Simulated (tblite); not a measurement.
**Geometry relaxation of BSi2H5Cl2F (charge −1) (part 2 of 2)**

Continued. System: BSi2H5Cl2F, charge −1, SMILES F[B-](Cl)(Cl)[SiH2][SiH3]. Method: GFN2-xTB geometry optimisation, gas phase (tblite 0.8.0). 

Geometry of the input (Å):
```
Si -1.6358  -0.2365  0.1067
Si 0.3598  0.8812  -0.3871
B  1.8349  -0.4387  0.1525
Cl 2.3707  -1.6261  -1.0094
Cl 2.4602  -0.4664  1.7880
H  -2.8306  0.6449  -0.2144
H  -1.7381  -1.4741  -0.7142
H  -1.6781  -0.5846  1.5662
H  0.4348  1.1892  -1.8237
H  0.4474  2.1248  0.4487
F  3.0257  0.2790  -0.3110
```

Trajectory as extended XYZ, continued:
```
11
Properties=species:S:1:pos:R:3:forces:R:3 step=29 energy=-583.08285
Si   -1.5581   -0.2474    0.1112    0.0260   0.0040  -0.0020
Si    0.4450    0.7965   -0.3473    0.0040   0.0280  -0.0170
B     2.1410   -0.1802    0.0058   -0.0150  -0.0010   0.0000
Cl    2.1512   -1.8267   -0.9485   -0.0060  -0.0080   0.0040
Cl    2.2747   -0.6103    1.8551   -0.0080  -0.0030  -0.0080
H    -2.7274    0.5994   -0.1952    0.0010  -0.0130   0.0070
H    -1.8458   -1.4725   -0.6442    0.0000  -0.0020   0.0000
H    -1.7949   -0.6256    1.5096   -0.0010   0.0000   0.0000
H     0.3141    1.2565   -1.7555    0.0030  -0.0060   0.0050
H     0.3583    2.1054    0.3519    0.0030  -0.0020   0.0040
F     3.2928    0.4977   -0.3406   -0.0070   0.0020   0.0060
11
Properties=species:S:1:pos:R:3:forces:R:3 step=30 energy=-583.08293
Si   -1.5571   -0.2479    0.1113    0.0240   0.0100  -0.0030
Si    0.4448    0.7973   -0.3479    0.0140   0.0250  -0.0100
B     2.1406   -0.1804    0.0059   -0.0110   0.0120  -0.0070
Cl    2.1501   -1.8272   -0.9481   -0.0040  -0.0040   0.0040
Cl    2.2735   -0.6106    1.8546   -0.0060  -0.0030  -0.0060
H    -2.7261    0.5990   -0.1949   -0.0040  -0.0100   0.0050
H    -1.8453   -1.4724   -0.6440    0.0000  -0.0080  -0.0030
H    -1.7945   -0.6256    1.5094    0.0000  -0.0020   0.0060
H     0.3140    1.2563   -1.7561    0.0020  -0.0030   0.0040
H     0.3584    2.1058    0.3526    0.0020  -0.0060  -0.0010
F     3.2926    0.4984   -0.3405   -0.0180  -0.0100   0.0100
11
Properties=species:S:1:pos:R:3:forces:R:3 step=32 energy=-583.08308
Si   -1.5535   -0.2488    0.1117    0.0040   0.0090  -0.0020
Si    0.4451    0.8004   -0.3495    0.0190   0.0000   0.0080
B     2.1386   -0.1802    0.0058   -0.0010   0.0200  -0.0130
Cl    2.1472   -1.8283   -0.9473   -0.0020   0.0040   0.0010
Cl    2.2697   -0.6112    1.8531   -0.0060  -0.0020   0.0040
H    -2.7224    0.5981   -0.1944   -0.0070  -0.0080   0.0040
H    -1.8438   -1.4729   -0.6437    0.0040  -0.0070  -0.0020
H    -1.7932   -0.6260    1.5096    0.0050  -0.0030   0.0050
H     0.3135    1.2559   -1.7576    0.0010   0.0100  -0.0070
H     0.3583    2.1068    0.3542    0.0020   0.0000  -0.0070
F     3.2913    0.4989   -0.3396   -0.0190  -0.0210   0.0080
11
Properties=species:S:1:pos:R:3:forces:R:3 step=33 energy=-583.08313
Si   -1.5520   -0.2490    0.1118   -0.0040   0.0020   0.0000
Si    0.4456    0.8016   -0.3500    0.0100  -0.0070   0.0070
B     2.1377   -0.1798    0.0055    0.0000   0.0090  -0.0080
Cl    2.1461   -1.8284   -0.9470   -0.0040   0.0050  -0.0010
Cl    2.2682   -0.6114    1.8527   -0.0070  -0.0010   0.0080
H    -2.7211    0.5978   -0.1941   -0.0080  -0.0070   0.0030
H    -1.8431   -1.4733   -0.6436    0.0070  -0.0020   0.0010
H    -1.7927   -0.6263    1.5098    0.0070  -0.0020   0.0010
H     0.3133    1.2559   -1.7583    0.0010   0.0130  -0.0070
H     0.3582    2.1071    0.3546    0.0030   0.0050  -0.0080
F     3.2906    0.4983   -0.3391   -0.0060  -0.0140   0.0030
11
Properties=species:S:1:pos:R:3:forces:R:3 step=34 energy=-583.08316
Si   -1.5514   -0.2490    0.1118   -0.0060  -0.0020   0.0010
Si    0.4460    0.8021   -0.3501    0.0000  -0.0060   0.0020
B     2.1372   -0.1793    0.0052    0.0000  -0.0020  -0.0020
Cl    2.1456   -1.8284   -0.9469   -0.0050   0.0040  -0.0020
Cl    2.2674   -0.6115    1.8526   -0.0090  -0.0010   0.0080
H    -2.7206    0.5975   -0.1940   -0.0080  -0.0060   0.0030
H    -1.8427   -1.4736   -0.6435    0.0080   0.0010   0.0030
H    -1.7923   -0.6264    1.5099    0.0090  -0.0010  -0.0020
H     0.3132    1.2562   -1.7587    0.0020   0.0120  -0.0030
H     0.3583    2.1074    0.3546    0.0030   0.0070  -0.0070
F     3.2902    0.4977   -0.3387    0.0050  -0.0060  -0.0010
11
Properties=species:S:1:pos:R:3:forces:R:3 step=35 energy=-583.08318
Si   -1.5510   -0.2490    0.1119   -0.0050  -0.0030   0.0010
Si    0.4463    0.8024   -0.3501   -0.0080  -0.0010  -0.0050
B     2.1369   -0.1791    0.0049    0.0000  -0.0110   0.0040
Cl    2.1452   -1.8283   -0.9468   -0.0060   0.0030  -0.0030
Cl    2.2667   -0.6116    1.8528   -0.0090   0.0000   0.0070
H    -2.7206    0.5971   -0.1937   -0.0080  -0.0050   0.0030
H    -1.8423   -1.4737   -0.6434    0.0090   0.0020   0.0030
H    -1.7918   -0.6266    1.5100    0.0090  -0.0010  -0.0020
H     0.3132    1.2567   -1.7591    0.0030   0.0100   0.0020
H     0.3584    2.1077    0.3544    0.0030   0.0070  -0.0070
F     3.2900    0.4971   -0.3385    0.0130   0.0000  -0.0030
11
Properties=species:S:1:pos:R:3:forces:R:3 step=37 energy=-583.08331
Si   -1.5493   -0.2491    0.1120   -0.0010  -0.0020   0.0010
Si    0.4471    0.8040   -0.3510   -0.0310   0.0190  -0.0240
B     2.1352   -0.1787    0.0039    0.0040  -0.0300   0.0210
Cl    2.1420   -1.8277   -0.9468   -0.0080  -0.0030  -0.0060
Cl    2.2618   -0.6122    1.8539   -0.0100   0.0030  -0.0020
H    -2.7211    0.5939   -0.1921   -0.0100  -0.0010   0.0010
H    -1.8390   -1.4744   -0.6426    0.0080  -0.0010   0.0000
H    -1.7885   -0.6273    1.5101    0.0090  -0.0010   0.0010
H     0.3137    1.2601   -1.7608    0.0040   0.0020   0.0200
H     0.3594    2.1100    0.3529    0.0030   0.0020  -0.0070
F     3.2898    0.4941   -0.3374    0.0290   0.0120  -0.0060
11
Properties=species:S:1:pos:R:3:forces:R:3 step=38 energy=-583.08347
Si   -1.5469   -0.2495    0.1123    0.0010   0.0020   0.0010
Si    0.4476    0.8068   -0.3527   -0.0400   0.0310  -0.0320
B     2.1329   -0.1788    0.0030    0.0080  -0.0340   0.0310
Cl    2.1372   -1.8270   -0.9467   -0.0080  -0.0100  -0.0080
Cl    2.2545   -0.6131    1.8553   -0.0080   0.0060  -0.0140
H    -2.7219    0.5897   -0.1899   -0.0110   0.0020  -0.0010
H    -1.8340   -1.4754   -0.6415    0.0080  -0.0050  -0.0030
H    -1.7836   -0.6283    1.5104    0.0100  -0.0010   0.0050
H     0.3144    1.2646   -1.7628    0.0040  -0.0050   0.0300
H     0.3608    2.1133    0.3508    0.0020  -0.0020  -0.0070
F     3.2898    0.4906   -0.3360    0.0340   0.0160  -0.0030
11
Properties=species:S:1:pos:R:3:forces:R:3 step=39 energy=-583.08368
Si   -1.5432   -0.2499    0.1128    0.0000   0.0070  -0.0010
Si    0.4479    0.8114   -0.3558   -0.0380   0.0330  -0.0280
B     2.1297   -0.1796    0.0023    0.0110  -0.0230   0.0360
Cl    2.1297   -1.8262   -0.9468   -0.0070  -0.0190  -0.0100
Cl    2.2432   -0.6143    1.8571   -0.0050   0.0100  -0.0280
H    -2.7229    0.5836   -0.1866   -0.0110   0.0050  -0.0030
H    -1.8264   -1.4771   -0.6400    0.0070  -0.0090  -0.0070
H    -1.7758   -0.6299    1.5111    0.0110  -0.0010   0.0090
H     0.3156    1.2713   -1.7655    0.0020  -0.0110   0.0320
H     0.3630    2.1181    0.3477    0.0000  -0.0050  -0.0050
F     3.2901    0.4855   -0.3340    0.0300   0.0120   0.0060
11
Properties=species:S:1:pos:R:3:forces:R:3 step=40 energy=-583.08387
Si   -1.5398   -0.2504    0.1133   -0.0050   0.0090  -0.0020
Si    0.4477    0.8162   -0.3591   -0.0210   0.0190  -0.0110
B     2.1267   -0.1807    0.0022    0.0090   0.0000   0.0280
Cl    2.1224   -1.8259   -0.9471   -0.0050  -0.0250  -0.0100
Cl    2.2324   -0.6152    1.8581    0.0000   0.0110  -0.0370
H    -2.7237    0.5781   -0.1837   -0.0100   0.0050  -0.0040
H    -1.8189   -1.4789   -0.6387    0.0060  -0.0090  -0.0090
H    -1.7682   -0.6314    1.5119    0.0120   0.0010   0.0100
H     0.3166    1.2772   -1.7675   -0.0010  -0.0110   0.0210
H     0.3651    2.1226    0.3448   -0.0020  -0.0040  -0.0030
F     3.2906    0.4810   -0.3319    0.0170   0.0020   0.0170
11
Properties=species:S:1:pos:R:3:forces:R:3 step=42 energy=-583.08408
Si   -1.5374   -0.2505    0.1136   -0.0100   0.0010  -0.0020
Si    0.4466    0.8206   -0.3620    0.0150  -0.0140   0.0190
B     2.1245   -0.1814    0.0036   -0.0020   0.0270  -0.0010
Cl    2.1161   -1.8268   -0.9479   -0.0030  -0.0180  -0.0050
Cl    2.2234   -0.6151    1.8570    0.0040   0.0060  -0.0240
H    -2.7246    0.5743   -0.1817   -0.0080   0.0020  -0.0020
H    -1.8122   -1.4808   -0.6381    0.0060   0.0010  -0.0040
H    -1.7611   -0.6326    1.5131    0.0120   0.0040   0.0030
H     0.3173    1.2816   -1.7683   -0.0060  -0.0030  -0.0080
H     0.3665    2.1262    0.3424   -0.0060   0.0050   0.0030
F     3.2917    0.4772   -0.3293   -0.0020  -0.0110   0.0220
11
Properties=species:S:1:pos:R:3:forces:R:3 step=43 energy=-583.08417
Si   -1.5370   -0.2504    0.1137   -0.0080  -0.0030  -0.0010
Si    0.4463    0.8219   -0.3626    0.0210  -0.0200   0.0220
B     2.1239   -0.1810    0.0043   -0.0050   0.0230  -0.0140
Cl    2.1140   -1.8278   -0.9485   -0.0020  -0.0080  -0.0010
Cl    2.2206   -0.6148    1.8556    0.0040   0.0020  -0.0100
H    -2.7252    0.5732   -0.1812   -0.0070   0.0000  -0.0020
H    -1.8099   -1.4814   -0.6381    0.0050   0.0060  -0.0020
H    -1.7584   -0.6329    1.5136    0.0100   0.0060  -0.0020
H     0.3172    1.2828   -1.7685   -0.0060  -0.0010  -0.0140
H     0.3667    2.1274    0.3416   -0.0060   0.0060   0.0050
F     3.2925    0.4757   -0.3276   -0.0040  -0.0100   0.0180
11
Properties=species:S:1:pos:R:3:forces:R:3 step=44 energy=-583.08425
Si   -1.5365   -0.2504    0.1137   -0.0040  -0.0030  -0.0010
Si    0.4464    0.8231   -0.3630    0.0160  -0.0150   0.0150
B     2.1231   -0.1802    0.0046   -0.0050   0.0090  -0.0190
Cl    2.1115   -1.8287   -0.9490   -0.0030   0.0010   0.0020
Cl    2.2175   -0.6146    1.8543    0.0030  -0.0010   0.0020
H    -2.7261    0.5716   -0.1805   -0.0050  -0.0020  -0.0010
H    -1.8072   -1.4820   -0.6380    0.0040   0.0080  -0.0010
H    -1.7553   -0.6332    1.5141    0.0080   0.0060  -0.0040
H     0.3172    1.2844   -1.7690   -0.0060  -0.0030  -0.0110
H     0.3670    2.1290    0.3406   -0.0070   0.0050   0.0050
F     3.2933    0.4737   -0.3257   -0.0020  -0.0050   0.0110
11
Properties=species:S:1:pos:R:3:forces:R:3 step=45 energy=-583.08428
Si   -1.5359   -0.2504    0.1137    0.0000   0.0000  -0.0010
Si    0.4467    0.8239   -0.3632    0.0050  -0.0040   0.0040
B     2.1223   -0.1797    0.0043   -0.0010  -0.0040  -0.0140
Cl    2.1096   -1.8292   -0.9492   -0.0030   0.0060   0.0030
Cl    2.2150   -0.6146    1.8539    0.0020  -0.0020   0.0060
H    -2.7269    0.5701   -0.1798   -0.0040  -0.0020  -0.0010
H    -1.8051   -1.4823   -0.6378    0.0030   0.0060  -0.0020
H    -1.7529   -0.6333    1.5143    0.0070   0.0060  -0.0030
H     0.3172    1.2857   -1.7697   -0.0060  -0.0070  -0.0040
H     0.3672    2.1303    0.3400   -0.0060   0.0010   0.0050
F     3.2937    0.4722   -0.3242    0.0020   0.0000   0.0050
11
Properties=species:S:1:pos:R:3:forces:R:3 step=47 energy=-583.08431
Si   -1.5353   -0.2503    0.1137    0.0020   0.0050  -0.0020
Si    0.4471    0.8247   -0.3635   -0.0060   0.0080  -0.0050
B     2.1216   -0.1796    0.0034    0.0040  -0.0090   0.0000
Cl    2.1077   -1.8291   -0.9491   -0.0020   0.0050   0.0000
Cl    2.2127   -0.6149    1.8541    0.0000  -0.0020   0.0040
H    -2.7277    0.5684   -0.1791   -0.0010  -0.0020  -0.0010
H    -1.8031   -1.4823   -0.6377    0.0010   0.0020  -0.0040
H    -1.7504   -0.6331    1.5143    0.0050   0.0050   0.0010
H     0.3171    1.2867   -1.7705   -0.0050  -0.0090   0.0040
H     0.3672    2.1315    0.3395   -0.0050  -0.0040   0.0030
F     3.2940    0.4708   -0.3229    0.0050   0.0020   0.0000
11
Properties=species:S:1:pos:R:3:forces:R:3 step=48 energy=-583.08433
Si   -1.5349   -0.2501    0.1136    0.0030   0.0070  -0.0020
Si    0.4472    0.8252   -0.3636   -0.0080   0.0100  -0.0070
B     2.1213   -0.1799    0.0028    0.0050  -0.0060   0.0080
Cl    2.1067   -1.8289   -0.9491   -0.0010   0.0030  -0.0020
Cl    2.2117   -0.6151    1.8542   -0.0010  -0.0020   0.0020
H    -2.7282    0.5676   -0.1788    0.0000  -0.0020   0.0000
H    -1.8020   -1.4821   -0.6379    0.0010   0.0000  -0.0040
H    -1.7488   -0.6328    1.5143    0.0040   0.0040   0.0020
H     0.3168    1.2867   -1.7708   -0.0040  -0.0080   0.0050
H     0.3669    2.1320    0.3396   -0.0040  -0.0050   0.0010
F     3.2943    0.4703   -0.3221    0.0050   0.0010  -0.0040
11
Properties=species:S:1:pos:R:3:forces:R:3 step=49 energy=-583.08435
Si   -1.5348   -0.2498    0.1135    0.0030   0.0060  -0.0020
Si    0.4472    0.8256   -0.3637   -0.0050   0.0060  -0.0040
B     2.1213   -0.1803    0.0023    0.0040   0.0010   0.0130
Cl    2.1059   -1.8288   -0.9491    0.0010   0.0010  -0.0030
Cl    2.2111   -0.6153    1.8543   -0.0020  -0.0030   0.0010
H    -2.7286    0.5672   -0.1788    0.0000  -0.0020   0.0000
H    -1.8012   -1.4818   -0.6382    0.0000   0.0000  -0.0040
H    -1.7475   -0.6323    1.5144    0.0030   0.0030   0.0020
H     0.3162    1.2862   -1.7709   -0.0040  -0.0050   0.0020
H     0.3664    2.1322    0.3398   -0.0030  -0.0050   0.0000
F     3.2947    0.4699   -0.3214    0.0020  -0.0010  -0.0060
11
Properties=species:S:1:pos:R:3:forces:R:3 step=50 energy=-583.08436
Si   -1.5347   -0.2496    0.1134    0.0020   0.0030  -0.0010
Si    0.4471    0.8258   -0.3637    0.0000   0.0010  -0.0010
B     2.1215   -0.1805    0.0023    0.0020   0.0060   0.0130
Cl    2.1057   -1.8286   -0.9492    0.0010   0.0010  -0.0040
Cl    2.2111   -0.6153    1.8542   -0.0020  -0.0040   0.0010
H    -2.7288    0.5672   -0.1789    0.0000  -0.0020   0.0010
H    -1.8009   -1.4816   -0.6385    0.0000   0.0010  -0.0020
H    -1.7468   -0.6319    1.5145    0.0020   0.0030   0.0000
H     0.3157    1.2855   -1.7708   -0.0030  -0.0020  -0.0010
H     0.3659    2.1320    0.3401   -0.0020  -0.0030   0.0000
F     3.2951    0.4698   -0.3211   -0.0010  -0.0030  -0.0060
11
Properties=species:S:1:pos:R:3:forces:R:3 step=52 energy=-583.08438
Si   -1.5346   -0.2491    0.1132    0.0000  -0.0030   0.0000
Si    0.4471    0.8260   -0.3637    0.0070  -0.0070   0.0030
B     2.1218   -0.1803    0.0031   -0.0020   0.0080   0.0040
Cl    2.1055   -1.8284   -0.9496    0.0010   0.0010  -0.0020
Cl    2.2111   -0.6157    1.8543   -0.0010  -0.0030   0.0020
H    -2.7290    0.5670   -0.1790    0.0000  -0.0010   0.0010
H    -1.8006   -1.4812   -0.6390    0.0000   0.0030   0.0010
H    -1.7458   -0.6311    1.5146    0.0010   0.0020  -0.0020
H     0.3148    1.2844   -1.7708   -0.0010   0.0010  -0.0050
H     0.3650    2.1317    0.3404   -0.0010   0.0020   0.0000
F     3.2957    0.4694   -0.3211   -0.0030  -0.0030  -0.0030
11
Properties=species:S:1:pos:R:3:forces:R:3 step=53 energy=-583.08438
Si   -1.5344   -0.2489    0.1131    0.0000  -0.0040   0.0010
Si    0.4472    0.8261   -0.3638    0.0050  -0.0060   0.0030
B     2.1218   -0.1801    0.0035   -0.0020   0.0040   0.0000
Cl    2.1052   -1.8281   -0.9498    0.0000   0.0020  -0.0010
Cl    2.2106   -0.6160    1.8545    0.0000  -0.0020   0.0020
H    -2.7292    0.5666   -0.1789    0.0000   0.0000   0.0010
H    -1.8002   -1.4810   -0.6392    0.0000   0.0020   0.0010
H    -1.7451   -0.6308    1.5146    0.0000   0.0020  -0.0020
H     0.3144    1.2842   -1.7710    0.0000   0.0010  -0.0030
H     0.3647    2.1317    0.3405   -0.0010   0.0030  -0.0010
F     3.2958    0.4690   -0.3212   -0.0020  -0.0010   0.0000
```

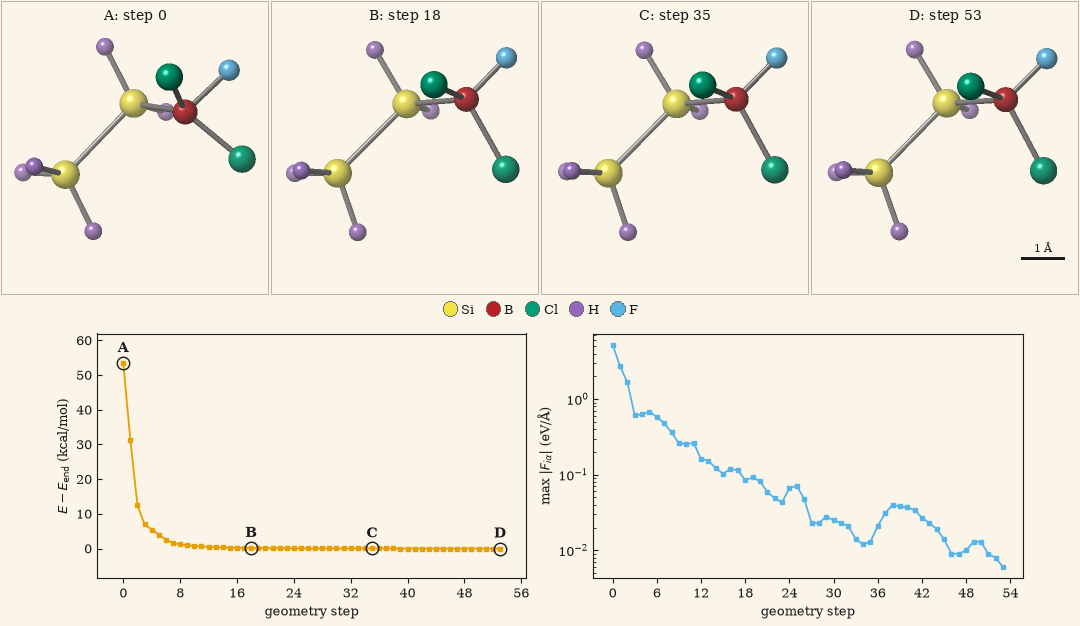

**Figure 1.** Frames of the relaxation (ball-and-stick view, seen at a tilt) above the curves, on which the letters mark them (steps are counted from 0).

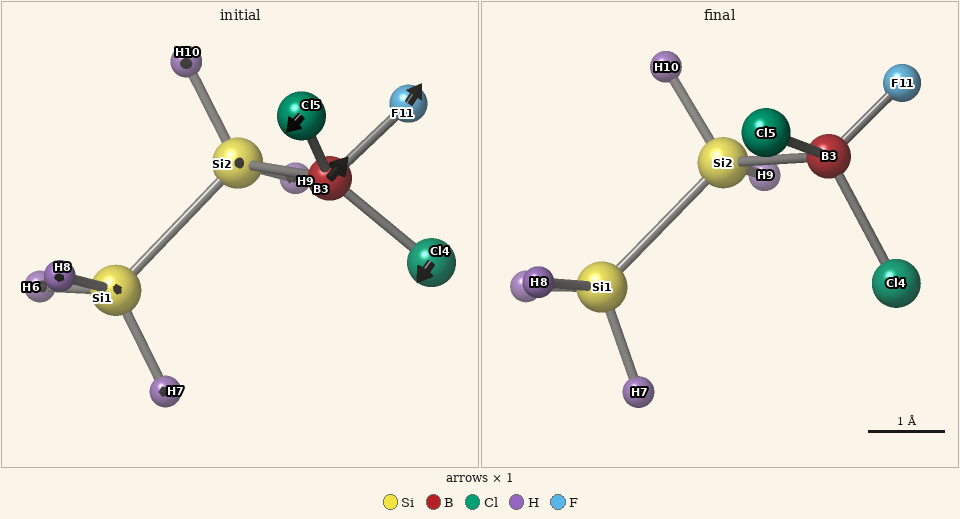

**Figure 2.** Before (left) and after (right) the relaxation, at one scale (ball-and-stick view, seen at a tilt). The black arrows give the displacements, at true length. The largest move after the best rigid fit is that of B3, 0.41 Å. By element the largest moves are B 0.41 Å, Cl 0.35 Å, F 0.33 Å, H 0.16 Å, Si 0.11 Å. Among the contacts that change: B3–Cl4 1.746 → 1.904 Å, B3–F11 1.466 → 1.380 Å, Si2–B3 2.052 → 1.988 Å, Si1–H6 1.519 → 1.476 Å. Among the angles that change: Cl4–B3–F11 82.7° → 107.3°, Cl5–B3–F11 90.7° → 107.3°, Si2–B3–F11 100.7° → 115.8°. Over 53 geometry steps the energy falls by 53.4 kcal/mol. Largest force component: 5.3 eV/Å at the start, 0.006 eV/Å at the end. (Atoms are counted from 1 in the order of the input.)

Results in brief:

```tsv
quantity	value
outcome	converged
total energy	−583.0844 eV
hardware	1 CPU thread, shared host
wall time	0.81 s
peak memory	0.43 GiB
```

Hardware used: one thread of Arm Neoverse V1. The machine was shared with other jobs.
